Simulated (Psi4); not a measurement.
# H3PO (SMILES O=[PH3]) at PBE/aug-pcseg-3 (density fitting, sweep point 4)

Aim: the vertical ionisation energy of H3PO at PBE/aug-pcseg-3 (density fitting, sweep point 4), from 2 runs. Input form: a Python script.

Program for the calculation: Psi4 1.11.

### Step 1. The structure to begin with

H3PO has 5 atoms, charge 0, and is taken as a singlet. SMILES: `O=[PH3]`. Geometry: relaxed at GFN2-xTB.

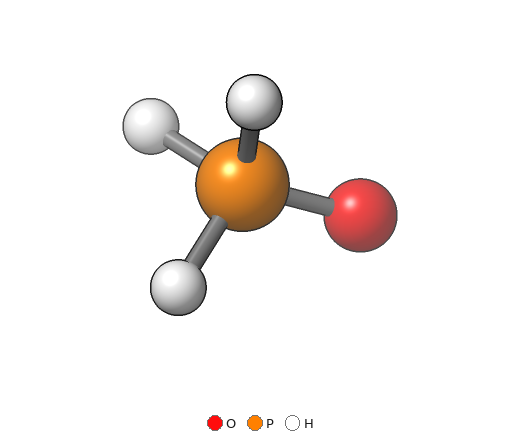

The structure, seen from a chosen angle (oxygen red, phosphorus orange, hydrogen white).

### Step 2. A single-point energy at PBE/aug-pcseg-3 (density fitting, sweep point 4)

The input, run.py:

```python
import psi4

psi4.set_memory('1600 MB')
psi4.set_num_threads(1)
psi4.core.set_output_file('h3op.out', False)

mol = psi4.geometry("""
0 1
O     -1.381960    -0.328270     0.532950
P     -0.058510    -0.014650     0.022530
H      0.807060     0.564860     0.939400
H      0.663660    -1.098320    -0.454890
H     -0.030250     0.876380    -1.039990
symmetry c1
""")

psi4.set_options({
    'basis': 'aug-pcseg-3',
    'reference': 'rks',
    'puream': True,
    'scf_type': 'df',
    'dft_radial_points': 99,
    'dft_spherical_points': 590,
})

E = psi4.energy('pbe')
print('E =', round(E, 9))
```

On the command line:

```sh
$ python run.py
```

h3op.out:

```text
[...]
  Running in c1 symmetry.
[...]
  Nuclear repulsion =   66.903001425581039
[...]
  Multiplicity = 1
[...]
  Nalpha       = 13
  Nbeta        = 13
[...]
    Number of basis functions: 321
[...]
   @DF-RKS iter   1:  -417.92233485462384    1.30802e-01   2.67468e-03 DIIS/ADIIS
[...]
   @DF-RKS iter   9:  -418.19890618846046   -1.02832e-07   1.50964e-07 DIIS
[...]
    Orbital Energies [Eh]
    ---------------------
    Doubly Occupied:
       1A    -76.340359     2A    -18.711866     3A     -6.357012
       4A     -4.572185     5A     -4.572178     6A     -4.570584
       7A     -0.899369     8A     -0.593606     9A     -0.409472
      10A     -0.409140    11A     -0.343250    12A     -0.255140
      13A     -0.255089
[...]
  @DF-RKS Final Energy:  -418.19890618846046
   => Energetics <=
    Nuclear Repulsion Energy =             66.9030014255810386
    One-Electron Energy =                -710.3502744742488630
    Two-Electron Energy =                 258.0468145261131099
    DFT Exchange-Correlation Energy =     -32.7984476659056838
    Empirical Dispersion Energy =           0.0000000000000000
    VV10 Nonlocal Energy =                  0.0000000000000000
    Total Energy =                       -418.1989061884604553
[...]
 Multipole Moments:
 ------------------------------------------------------------------------------------
     Multipole            Electronic (a.u.)      Nuclear  (a.u.)        Total (a.u.)
 ------------------------------------------------------------------------------------
 L = 1.  Multiply by 2.5417464519 to convert [e a0] to [Debye]
 Dipole X            :         -1.0194948            2.2501042            1.2306094
 Dipole Y            :         -0.2459592            0.5367392            0.2907801
 Dipole Z            :          0.3928756           -0.8676454           -0.4747698
 Magnitude           :                                                    1.3506883
[...]
```

The script printed:

```text
E = -418.198906188
```

Wall time 44 s (1 thread of Intel Xeon Platinum 8488C (Sapphire Rapids), shared host); peak memory 1.2 GiB.

### Step 3. The doublet cation, same level

The input, job.py:

```python
import psi4

psi4.set_memory(1600000000)
psi4.set_num_threads(1)
psi4.core.set_output_file('run.log', False)

molecule = psi4.geometry("""
1 2
O     -1.381960    -0.328270     0.532950
P     -0.058510    -0.014650     0.022530
H      0.807060     0.564860     0.939400
H      0.663660    -1.098320    -0.454890
H     -0.030250     0.876380    -1.039990
units angstrom
symmetry c1
""")

psi4.set_options({
    'basis': 'aug-pcseg-3',
    'reference': 'uks',
    'puream': True,
    'scf_type': 'df',
    'dft_radial_points': 99,
    'dft_spherical_points': 590,
    'maxiter': 150,
})

E, wfn = psi4.energy('pbe', return_wfn=True)
print(f'total energy {E:.8f} hartree = {E * 27.211386:.5f} eV')
```

On the command line:

```sh
$ python job.py
```

run.log:

```text
[...]
  Running in c1 symmetry.
[...]
  Nuclear repulsion =   66.903001425581039
[...]
  Multiplicity = 2
[...]
  Nalpha       = 13
  Nbeta        = 12
[...]
    Number of basis functions: 321
[...]
   @DF-UKS iter   1:  -417.68526032644854    3.67877e-01   1.72020e-03 DIIS/ADIIS
[...]
   @DF-UKS iter  24:  -417.79334072983482   -2.55038e-08   2.07604e-07 DIIS
[...]
   @S^2 Observed:                7.538406331E-01
[...]
    Orbital Energies [Eh]
    ---------------------
    Alpha Occupied:
       1A    -76.634342     2A    -19.109081     3A     -6.656464
       4A     -4.871686     5A     -4.871271     6A     -4.868872
       7A     -1.276225     8A     -0.887384     9A     -0.728305
      10A     -0.696217    11A     -0.683909    12A     -0.626438
      13A     -0.581648
    Alpha Virtual:
      14A     -0.299937    15A     -0.248602    16A     -0.245558
      17A     -0.228602    18A     -0.144240    19A     -0.139655
      20A     -0.121387    21A     -0.116639    22A     -0.111035
      23A     -0.090582    24A     -0.062036    25A     -0.060532
[...]
  @DF-UKS Final Energy:  -417.79334072983482
   => Energetics <=
    Nuclear Repulsion Energy =             66.9030014255810386
    One-Electron Energy =                -702.1283479198089026
    Two-Electron Energy =                 249.9054247404794182
    DFT Exchange-Correlation Energy =     -32.4734189760863643
    Empirical Dispersion Energy =           0.0000000000000000
    VV10 Nonlocal Energy =                  0.0000000000000000
    Total Energy =                       -417.7933407298348243
[...]
 Multipole Moments:
 ------------------------------------------------------------------------------------
     Multipole            Electronic (a.u.)      Nuclear  (a.u.)        Total (a.u.)
 ------------------------------------------------------------------------------------
 L = 1.  Multiply by 2.5417464519 to convert [e a0] to [Debye]
 Dipole X            :         -1.0120262            2.2501042            1.2380780
 Dipole Y            :         -0.1118917            0.5367392            0.4248475
 Dipole Z            :          0.4140240           -0.8676454           -0.4536214
 Magnitude           :                                                    1.3853176
[...]
```

The script printed:

```text
total energy -417.79334073 hartree = -11368.73586 eV
```

It took 3.1 min on 1 thread of Intel Xeon Platinum 8488C (Sapphire Rapids), shared host; peak memory 1.2 GiB.

### Step 4. Results

Level: PBE/aug-pcseg-3 (density fitting, sweep point 4).

```
                                          quantity          value
                        singlet H3PO: total energy  -418.19891 Eh
                       singlet H3PO: dipole moment         3.43 D
                         singlet H3PO: HOMO energy       -6.94 eV
                         singlet H3PO: LUMO energy       -1.16 eV
                       singlet H3PO: HOMO–LUMO gap        5.78 eV
                      doublet cation: total energy  -417.79334 Eh
doublet cation: HOMO energy (highest over α and β)      -15.45 eV
 doublet cation: LUMO energy (lowest over α and β)      -15.12 eV
                              doublet cation: ⟨S²⟩          0.754
vertical ionisation energy (to the doublet cation)      11.036 eV
```

Removing an electron at fixed nuclei costs 11.04 eV (1065 kJ/mol). The negative HOMO energy of the first species, 6.94 eV, lies 4.09 eV below that difference.
